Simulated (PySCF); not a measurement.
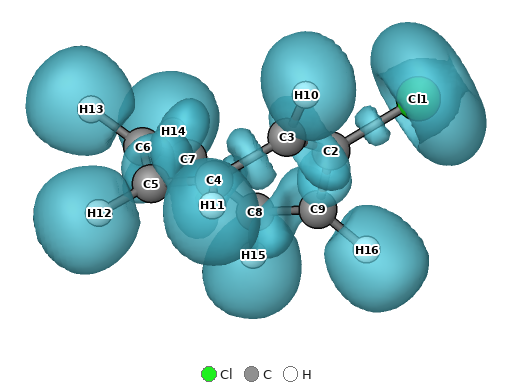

C₈H₇Cl (SMILES ClC1=C/C=C\C=C/C=C\1). Isosurface of the ELF at 0.8 (cyan), seen from one side. Only the valence region is drawn (cores and ρ < 0.01 e/Å³ removed).

Geometry: GFN2-xTB.

All numbers below come from PBE0/pcSseg-1, SCF density, gas phase, non-relativistic (PySCF).

Input

```
{"job": {"kind": "nmr", "xc": "PBE0", "basis": "pcSseg-1"}, "charge": 0, "multiplicity": 1}
Cl     2.986998     0.235108     1.403333
C      1.605166    -0.035880     0.371747
C      1.119029    -1.262498     0.233450
C     -0.002005    -1.610884    -0.642556
C     -1.222876    -1.092417    -0.577189
C     -1.681275    -0.081782     0.378924
C     -1.174087     1.135143     0.540482
C     -0.056594     1.703108    -0.215356
C      1.162057     1.184343    -0.308623
H      1.591232    -2.091572     0.744793
H      0.203876    -2.413372    -1.341087
H     -1.998415    -1.480533    -1.227692
H     -2.563755    -0.366018     0.941001
H     -1.649411     1.823529     1.229731
H     -0.267227     2.652726    -0.693972
H      1.939689     1.709943    -0.848395
```

Command:

```sh
OMP_NUM_THREADS=1 python probes_run.py task.json out
```

Question: Where are the electrons localised?

Answer: The surface consists of eight regions between bonded C–C atoms (shared pairs), one region between bonded C–Cl atoms (shared pairs), seven regions around hydrogen nuclei and one ring or bowl of non-bonding electrons around Cl.

Values along some short contacts:
C–C (1.33 Å): the ELF peaks at about 0.90 between the atoms; a multiple bond. C–Cl (1.75 Å): the ELF peaks at about 0.90 between the atoms: a covalent bond.

Run time: the PBE0/pcSseg-1 NMR shielding run behind this (16 atoms in its input) took 2.5 min of wall time on one thread (processor not recorded).
